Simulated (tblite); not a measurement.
## Geometry relaxation of C₂H₆FPSi₂

The run: geometry relaxation of C₂H₆FPSi₂. Method and program: GFN2-xTB geometry optimisation, gas phase (tblite 0.8.0).

It belongs to a series of runs on one base structure; here: H on Si replaced by ethynyl.

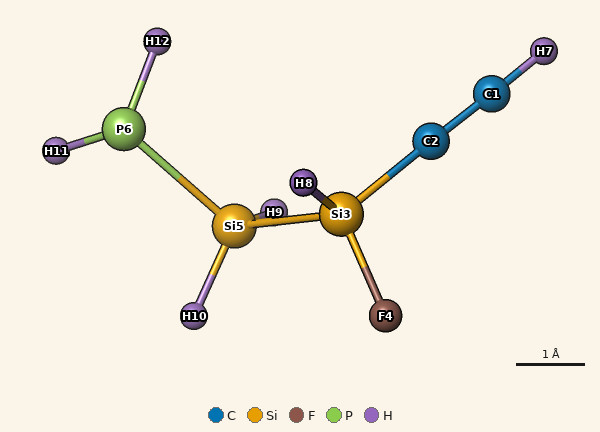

*The structure as given in the input (ball-and-stick view, seen at a tilt; atoms are numbered from 1 in the order of the input).*

### Input
```
{"job": {"kind": "relax", "xc": "GFN2-xTB", "basis": "xTB"}, "charge": 0, "multiplicity": 1}
C      3.060600     0.788400     0.090100
C      2.137300     0.059200     0.292800
Si     0.777200    -1.091700     0.625500
F      1.146600    -2.532500    -0.135700
Si    -1.149500    -0.341900    -0.196300
P     -2.339100     0.805600     1.274000
H      3.854700     1.456000    -0.096400
H      0.653600    -1.353200     2.071400
H     -0.869400     0.513300    -1.354300
H     -1.982200    -1.488900    -0.602500
H     -3.610600     1.117400     0.626000
H     -1.678000     2.067700     1.485800
```

The first line tells a small driver script what to run in tblite; the rest is the geometry in Å.

Launched with:
```bash
OMP_NUM_THREADS=1 python <driver script> task.json out
```

### What the program printed
```
step      E/eV     max force
  0    -489.79320    1.877
  1    -489.94373    1.424
  2    -489.95389    4.988
  3    -490.13481    1.246
  4    -490.20074    0.827
  5    -490.28953    0.944
  6    -490.30270    0.456
  7    -490.31655    0.419
  8    -490.32759    0.641
  9    -490.33873    0.526
 10    -490.34617    0.238
 11    -490.35217    0.264
 12    -490.35909    0.470
 13    -490.36523    0.420
 14    -490.36825    0.180
 15    -490.36918    0.055
 16    -490.36954    0.090
 17    -490.37012    0.124
 18    -490.37098    0.124
 19    -490.37192    0.124
 20    -490.37251    0.079
 21    -490.37275    0.037
 22    -490.37289    0.037
 23    -490.37304    0.042
 24    -490.37328    0.067
 25    -490.37355    0.075
 26    -490.37375    0.051
 27    -490.37386    0.025
 28    -490.37391    0.025
 29    -490.37398    0.029
 30    -490.37407    0.040
 31    -490.37418    0.037
 32    -490.37430    0.042
 33    -490.37439    0.031
 34    -490.37445    0.025
 35    -490.37452    0.024
 36    -490.37462    0.040
 37    -490.37479    0.063
 38    -490.37503    0.068
 39    -490.37524    0.046
 40    -490.37536    0.025
 41    -490.37542    0.024
 42    -490.37551    0.030
 43    -490.37567    0.049
 44    -490.37594    0.066
 45    -490.37624    0.058
 46    -490.37642    0.026
 47    -490.37648    0.019
 48    -490.37651    0.018
 49    -490.37655    0.021
 50    -490.37662    0.026
 51    -490.37671    0.031
 52    -490.37678    0.026
 53    -490.37683    0.017
 54    -490.37687    0.018
 55    -490.37692    0.024
 56    -490.37700    0.036
 57    -490.37715    0.047
 58    -490.37735    0.045
 59    -490.37752    0.042
 60    -490.37765    0.028
 61    -490.37776    0.022
 62    -490.37790    0.037
 63    -490.37813    0.052
 64    -490.37835    0.049
 65    -490.37873    0.038
 66    -490.37903    0.042
 67    -490.37919    0.027
 68    -490.37929    0.024
 69    -490.37935    0.021
 70    -490.37945    0.031
 71    -490.37955    0.034
 72    -490.37972    0.041
 73    -490.37991    0.040
 74    -490.38004    0.021
 75    -490.38010    0.018
 76    -490.38012    0.016
 77    -490.38016    0.017
 78    -490.38022    0.025
 79    -490.38029    0.025
 80    -490.38033    0.016
 81    -490.38036    0.013
 82    -490.38038    0.014
 83    -490.38044    0.021
 84    -490.38054    0.028
 85    -490.38068    0.031
 86    -490.38079    0.019
 87    -490.38083    0.016
 88    -490.38085    0.017
 89    -490.38088    0.019
 90    -490.38101    0.029
 91    -490.38123    0.039
 92    -490.38153    0.037
 93    -490.38173    0.025
 94    -490.38183    0.019
 95    -490.38186    0.018
 96    -490.38190    0.019
 97    -490.38196    0.016
 98    -490.38203    0.017
 99    -490.38210    0.017
100    -490.38214    0.023
101    -490.38218    0.019
102    -490.38221    0.013
103    -490.38223    0.011
104    -490.38224    0.013
105    -490.38227    0.040
106    -490.38231    0.028
107    -490.38236    0.030
108    -490.38241    0.021
109    -490.38245    0.023
110    -490.38249    0.031
111    -490.38256    0.040
112    -490.38268    0.045
113    -490.38279    0.033
114    -490.38286    0.017
115    -490.38288    0.012
116    -490.38289    0.012
117    -490.38291    0.013
118    -490.38297    0.018
119    -490.38308    0.030
120    -490.38329    0.052
121    -490.38358    0.072
122    -490.38387    0.054
123    -490.38404    0.059
124    -490.38428    0.028
125    -490.38433    0.028
126    -490.38444    0.043
127    -490.38455    0.025
128    -490.38466    0.027
129    -490.38472    0.016
130    -490.38475    0.017
131    -490.38477    0.016
132    -490.38480    0.015
133    -490.38484    0.012
134    -490.38489    0.018
135    -490.38494    0.019
136    -490.38497    0.016
137    -490.38499    0.014
138    -490.38502    0.013
139    -490.38503    0.008
```

### Trajectory as extended XYZ (Å, eV, eV/Å), 9 of the 140 frames kept, from step=0 to step=139
```
12
Properties=species:S:1:pos:R:3:forces:R:3 step=0 energy=-489.79320
C     3.0606    0.7884    0.0901    0.8070   0.7130  -0.1950
C     2.1373    0.0592    0.2928    0.0610  -0.2380   0.0720
Si    0.7772   -1.0917    0.6255    0.3230  -1.7700   0.5360
F     1.1466   -2.5325   -0.1357   -0.2050   1.0950   0.6730
Si   -1.1495   -0.3419   -0.1963   -1.0410   0.5400  -1.0190
P    -2.3391    0.8056    1.2740   -0.8430   0.1310   1.0370
H     3.8547    1.4560   -0.0964   -0.0310  -0.0270  -0.0020
H     0.6536   -1.3532    2.0714    0.3370  -0.1750  -0.2100
H    -0.8694    0.5133   -1.3543   -0.0920  -0.0350  -0.2800
H    -1.9822   -1.4889   -0.6025   -0.1040   0.2340  -0.0070
H    -3.6106    1.1174    0.6260    1.4700   0.2240   0.1930
H    -1.6780    2.0677    1.4858   -0.6820  -0.6910  -0.7970
12
Properties=species:S:1:pos:R:3:forces:R:3 step=17 energy=-490.37012
C     3.0887    0.8136    0.0959    0.0650   0.0570  -0.0100
C     2.1993    0.0455    0.3484   -0.1060  -0.0510   0.0380
Si    0.7695   -1.0767    0.7039   -0.0460   0.0550   0.0320
F     1.1128   -2.4631   -0.0517    0.0120  -0.0460  -0.0510
Si   -1.2157   -0.3012   -0.2141    0.0150  -0.0470  -0.0100
P    -2.3898    0.7246    1.3986   -0.0120   0.0090  -0.0070
H     3.8790    1.4744   -0.1201    0.0060  -0.0100  -0.0020
H     0.8124   -1.4655    2.1135    0.0240   0.0290  -0.0360
H    -1.0172    0.5503   -1.4041   -0.0070   0.0020   0.0640
H    -2.1068   -1.3824   -0.6646    0.0110  -0.0060   0.0060
H    -3.4071    1.1488    0.5675    0.0320   0.0080  -0.0120
H    -1.7238    1.9311    1.3073    0.0070   0.0010  -0.0120
12
Properties=species:S:1:pos:R:3:forces:R:3 step=35 energy=-490.37452
C     3.0851    0.8150    0.1013   -0.0030   0.0140   0.0050
C     2.1760    0.0668    0.3469   -0.0020  -0.0180   0.0160
Si    0.7648   -1.0776    0.7051    0.0040   0.0190   0.0040
F     1.1194   -2.4474   -0.0797    0.0010  -0.0050  -0.0020
Si   -1.2329   -0.3265   -0.1925    0.0080  -0.0100  -0.0090
P    -2.4102    0.7334    1.3934   -0.0110   0.0130   0.0100
H     3.8847    1.4663   -0.1107   -0.0080  -0.0070  -0.0020
H     0.8448   -1.4702    2.1106    0.0080   0.0000  -0.0200
H    -1.0293    0.5505   -1.3591   -0.0010  -0.0010  -0.0160
H    -2.1139   -1.4071   -0.6587   -0.0080  -0.0110   0.0060
H    -3.3884    1.1830    0.5306    0.0060   0.0000  -0.0100
H    -1.6988    1.9130    1.2931    0.0050   0.0060   0.0170
12
Properties=species:S:1:pos:R:3:forces:R:3 step=52 energy=-490.37678
C     3.0735    0.8366    0.1196   -0.0050   0.0070  -0.0060
C     2.1684    0.0822    0.3602    0.0020  -0.0050   0.0020
Si    0.7665   -1.0785    0.6986    0.0020  -0.0070   0.0010
F     1.1235   -2.4236   -0.1276    0.0010   0.0040   0.0020
Si   -1.2485   -0.3467   -0.1754   -0.0020  -0.0060  -0.0110
P    -2.4447    0.7531    1.3696    0.0160  -0.0200   0.0040
H     3.8707    1.4905   -0.0926   -0.0030   0.0040   0.0070
H     0.8733   -1.5133    2.0886   -0.0060   0.0020   0.0050
H    -1.0590    0.4812   -1.3809   -0.0040   0.0020   0.0020
H    -2.1288   -1.4505   -0.5871   -0.0070  -0.0080  -0.0020
H    -3.3326    1.2784    0.4546   -0.0070   0.0130  -0.0010
H    -1.6610    1.8900    1.3528    0.0130   0.0130  -0.0030
12
Properties=species:S:1:pos:R:3:forces:R:3 step=70 energy=-490.37945
C     3.0212    0.8829    0.1561   -0.0100   0.0070  -0.0030
C     2.1403    0.0940    0.3759   -0.0080   0.0140  -0.0060
Si    0.7537   -1.0953    0.6770    0.0050   0.0030  -0.0020
F     1.1522   -2.4260   -0.1525   -0.0030  -0.0060   0.0050
Si   -1.2721   -0.3933   -0.1977   -0.0060   0.0000  -0.0110
P    -2.3923    0.7755    1.3534    0.0080   0.0260  -0.0140
H     3.7986    1.5664   -0.0357   -0.0010  -0.0080   0.0080
H     0.8334   -1.5297    2.0692    0.0090  -0.0120  -0.0010
H    -1.1250    0.3938   -1.4358    0.0130  -0.0100   0.0060
H    -2.1688   -1.5084   -0.5400   -0.0060   0.0110   0.0050
H    -3.2288    1.3975    0.4484    0.0140  -0.0120   0.0140
H    -1.5112    1.8420    1.3621   -0.0160  -0.0130  -0.0010
12
Properties=species:S:1:pos:R:3:forces:R:3 step=87 energy=-490.38083
C     2.9646    0.9251    0.1868   -0.0040  -0.0070   0.0000
C     2.1048    0.1067    0.3808    0.0000   0.0080  -0.0020
Si    0.7476   -1.1214    0.6624   -0.0010  -0.0010   0.0010
F     1.1668   -2.4331   -0.1869    0.0010   0.0010   0.0060
Si   -1.2873   -0.4286   -0.1978   -0.0020   0.0030  -0.0020
P    -2.3505    0.8086    1.3392    0.0080   0.0100   0.0000
H     3.7285    1.6295    0.0178   -0.0070   0.0000   0.0010
H     0.8447   -1.5721    2.0483    0.0030  -0.0160  -0.0020
H    -1.1309    0.3107   -1.4635   -0.0090   0.0030   0.0020
H    -2.2282   -1.5218   -0.4865    0.0150  -0.0060  -0.0010
H    -3.1464    1.4717    0.4286    0.0020  -0.0010   0.0000
H    -1.4125    1.8240    1.3510   -0.0060   0.0090  -0.0030
12
Properties=species:S:1:pos:R:3:forces:R:3 step=104 energy=-490.38224
C     2.8847    0.9674    0.2269    0.0120   0.0020  -0.0050
C     2.0708    0.0999    0.4039   -0.0070  -0.0030   0.0070
Si    0.7479   -1.1706    0.6544   -0.0040   0.0050   0.0010
F     1.1794   -2.4470   -0.2407    0.0030   0.0010  -0.0060
Si   -1.2870   -0.4515   -0.1838    0.0020  -0.0030  -0.0040
P    -2.2806    0.8719    1.3273   -0.0020   0.0030   0.0070
H     3.6122    1.7119    0.0715    0.0070   0.0020   0.0030
H     0.8627   -1.6758    2.0197   -0.0030  -0.0030  -0.0010
H    -1.1471    0.2441   -1.4760   -0.0030  -0.0080   0.0000
H    -2.2541   -1.5353   -0.4133   -0.0030  -0.0020   0.0000
H    -3.0738    1.5257    0.4078   -0.0040  -0.0040   0.0010
H    -1.3138    1.8586    1.2827    0.0030   0.0070  -0.0020
12
Properties=species:S:1:pos:R:3:forces:R:3 step=122 energy=-490.38387
C     2.8936    0.9752    0.2811    0.0070  -0.0020   0.0080
C     2.0729    0.1090    0.4340   -0.0120   0.0030   0.0000
Si    0.7548   -1.1783    0.6307    0.0250   0.0270   0.0000
F     1.2071   -2.4039   -0.3236   -0.0110  -0.0120  -0.0090
Si   -1.2991   -0.4639   -0.1669   -0.0260   0.0040  -0.0060
P    -2.2225    0.9289    1.3284    0.0520  -0.0060   0.0140
H     3.6277    1.7197    0.1530   -0.0230  -0.0190   0.0040
H     0.8754   -1.7491    1.9705   -0.0040   0.0120  -0.0140
H    -1.2184    0.1714   -1.4960    0.0130  -0.0120   0.0230
H    -2.2932   -1.5408   -0.3059    0.0240  -0.0030   0.0020
H    -3.0997    1.4908    0.4281   -0.0370   0.0200  -0.0240
H    -1.2973    1.9403    1.1469   -0.0070  -0.0100   0.0040
12
Properties=species:S:1:pos:R:3:forces:R:3 step=139 energy=-490.38503
C     2.8665    0.9990    0.3536    0.0010   0.0030   0.0000
C     2.0576    0.1145    0.4534    0.0000  -0.0020   0.0020
Si    0.7597   -1.1977    0.5942   -0.0040  -0.0030  -0.0060
F     1.2112   -2.3750   -0.4202   -0.0010   0.0020   0.0010
Si   -1.3162   -0.4872   -0.1442   -0.0040  -0.0070   0.0010
P    -2.1400    1.0036    1.3124    0.0010   0.0030  -0.0010
H     3.5871    1.7613    0.2673    0.0020   0.0020  -0.0010
H     0.8993   -1.8272    1.9044    0.0020  -0.0010   0.0040
H    -1.2876    0.0656   -1.5097    0.0010   0.0030  -0.0040
H    -2.3196   -1.5632   -0.1720    0.0030   0.0030   0.0010
H    -3.0837    1.5075    0.4415    0.0010  -0.0010   0.0010
H    -1.2330    1.9983    0.9996   -0.0010   0.0000   0.0020
```

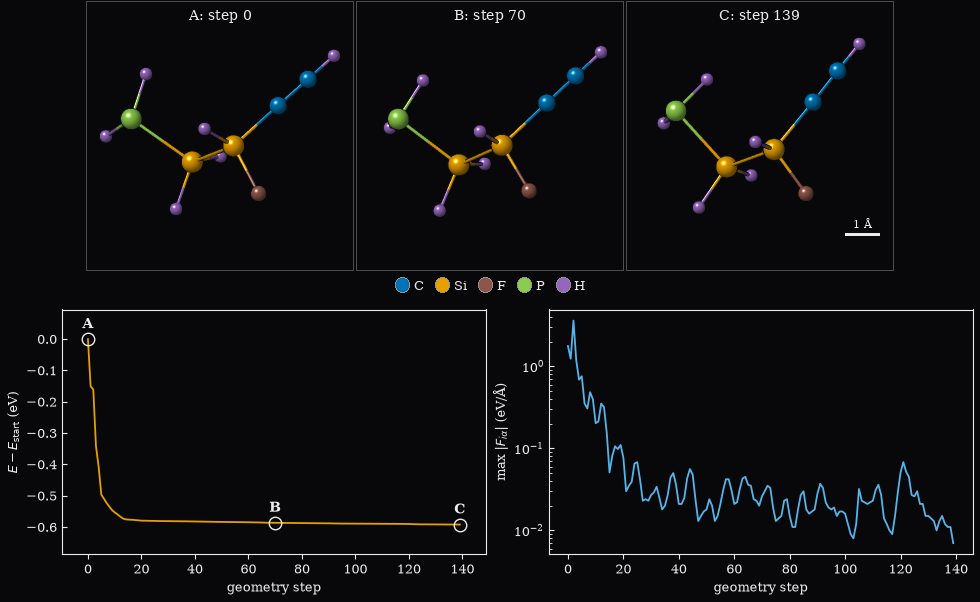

*Frames of the relaxation (ball-and-stick view, seen at a tilt) above the curves, on which the letters mark them (steps are counted from 0).*

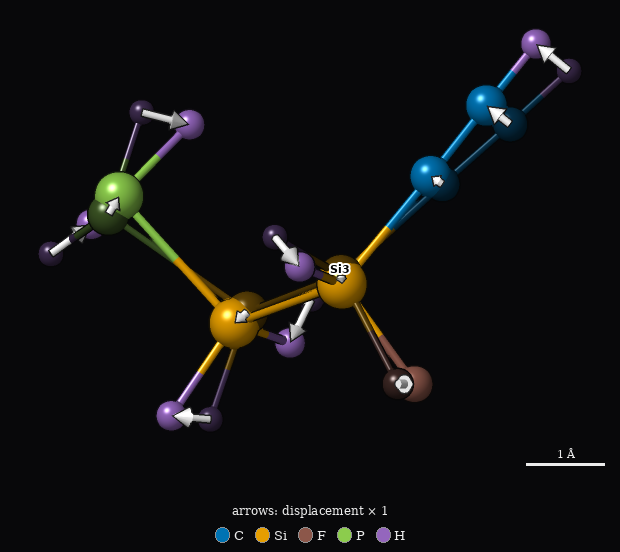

*Start (faint) and end (solid) with the displacements as white arrows, at true length (ball-and-stick view, seen at a tilt). The two geometries are laid on each other by the best rigid fit.*

The energy falls by 0.592 eV in 139 geometry steps. The largest force component goes from 1.8 to 0.007 eV/Å. The atom that moves furthest after the best rigid fit is H11 (0.66 Å). By element the largest moves are H 0.66 Å, C 0.40 Å, F 0.35 Å, P 0.27 Å, Si 0.23 Å. Among the contacts that change: Si3–Si5 2.225 → 2.315 Å, P6–H11 1.461 → 1.379 Å, P6–H12 1.440 → 1.382 Å, Si3–F4 1.671 → 1.618 Å. Among the angles that change: H11–P6–H12 106.1° → 92.5°, Si5–P6–H12 107.8° → 95.2°, Si5–P6–H11 106.5° → 94.8°. (Atoms are counted from 1 in the order of the input.)

### Summary

```json
{"quantity": "outcome", "value": "converged"}
{"quantity": "total energy", "value": "−490.3850 eV"}
{"quantity": "hardware", "value": "1 CPU thread, shared host"}
{"quantity": "wall time", "value": "0.92 s"}
{"quantity": "peak memory", "value": "0.18 GiB"}
```

Hardware used: one thread of Intel Xeon Platinum 8488C. The machine was shared with other jobs.
